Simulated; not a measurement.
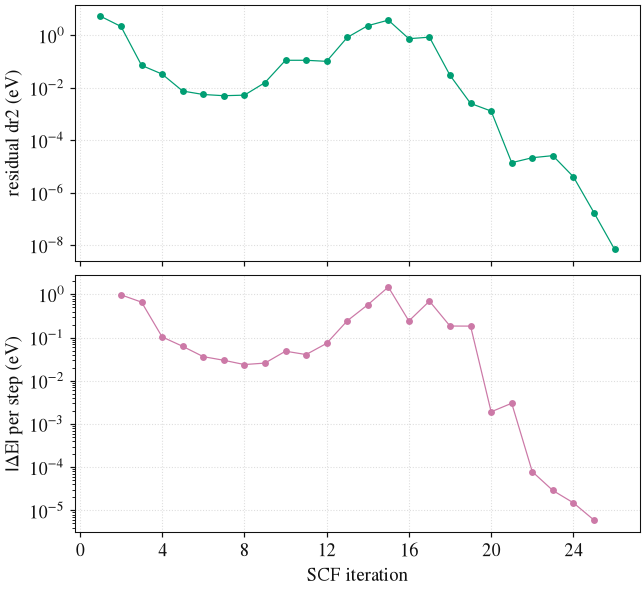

The plot shows the SCF iterations of a calculation: density residual dr2, step-to-step change of the Harris–Foulkes energy. The run starts from the density of an earlier run. Energy differences below 3 × 10⁻⁶ eV aren't drawn. dr2 is the charge part; the magnetisation has a residual of its own.

HClF₂ (4 atoms in the cell), run with an electronic-structure code.

```
crystal:
  lattice:
    - [4.196244559, 0.0, 0.0]
    - [0.0, 4.196244559, 0.0]
    - [0.0, 0.0, 3.6895742461]
  atoms:
    - { symbol: H, position: [0.5, 0.5, 0.5192847292], spin: 0.46 }
    - { symbol: Cl, position: [0.0, 0.0, 0.5193318396], spin: 0.23 }
    - { symbol: F, position: [0.5, 0.0, 0.5193055756] }
    - { symbol: F, position: [0.0, 0.5, 0.5193055756] }
basis:
  ecutwfc: 420
kpoints:
  mp_grid: { grid: [12, 12, 12] }
hamiltonian:
  xc: pbe
  dispersion: d3bj
  hubbard: { sites: [{ species: Cl, l: p, u_eff: 20.0 }] }
scf:
  occupations: { method: gaussian, width: 0.1 }
  max_iter: 80
output:
  forces: true
  eigenvalues: true
  stress: true
magnetization:
  spin_polarized: true
```

Run as:
```bash
dft run input.yaml --threads 1 --pin off --max-ram 2560MiB --backend cpu --events-out ev --progress --plain --runs-dir out
```

### Did the calculation converge?

Converged, in 26 iterations. The residual falls unevenly and jumps up by a factor of two or more 4 times on the way down. The program keeps the magnetisation out of the quasi-Newton mixer until iteration 15 and then restarts the mixer with it.

### Is anything amiss with this input?

The input holds a fault (an enormous or negative U). The SCF closed all the same, which doesn't make the results meaningful for the real system.

Time and hardware: the run behind this (4 atoms in its input) needed 86 s of wall time on one thread of Arm Neoverse V2, with a peak memory of 0.73 GiB. The host was shared, and the program was a development build.
